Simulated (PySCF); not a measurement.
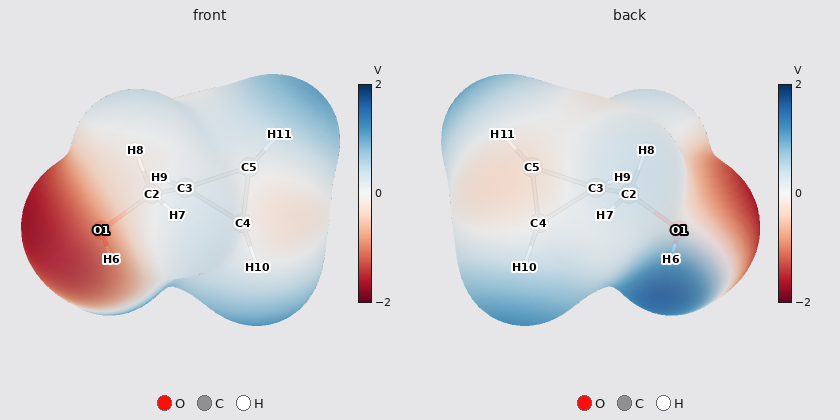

Figure. C4H6O (SMILES OCC1C=C1). The electrostatic potential painted on the density surface at 0.001 e/bohr³, seen from the front and from behind; red is negative and blue positive.

Geometry: GFN2-xTB, MD frame at 250 fs, 200 K.

These are results of PySCF, PBE0/pcSseg-1, SCF density, gas phase, non-relativistic, not measurements.

Input file:

```
{"job": {"kind": "nmr", "xc": "PBE0", "basis": "pcSseg-1", "pop": false}, "charge": 0, "multiplicity": 1}
O     -1.991300    -1.273100     0.418800
C     -1.206200    -0.166400     0.027100
C      0.126900    -0.671600    -0.430800
C      1.333000    -0.504100     0.486800
C      1.256000     0.326800    -0.506400
H     -1.428200    -1.946200     0.798000
H     -1.185700     0.517700     0.896400
H     -1.690800     0.259800    -0.849100
H      0.098000    -1.488700    -1.109600
H      1.768400    -0.944600     1.359500
H      1.651700     1.173000    -0.932900
```

Launched as:

```sh
OMP_NUM_THREADS=1 python probes_run.py task.json out
```

**Which sites attract a positive test charge, and which a negative one?**

A positive charge is drawn to the negative regions and a negative charge to the positive ones. The most negative region (about −1.7 V) lies over O1, the most positive (about +1.5 V) over H6. O1 is a likely acceptor of a hydrogen bond.

**How polar is the molecule by this calculation?**

Its dipole moment is 2.18 D.

Run time: the PBE0/pcSseg-1 NMR shielding run behind this (11 atoms in its input) took 31 s (wall time) on one thread of Intel Xeon at 2.5 GHz, with a peak memory of 0.53 GiB. The host was shared, so the time is rough.
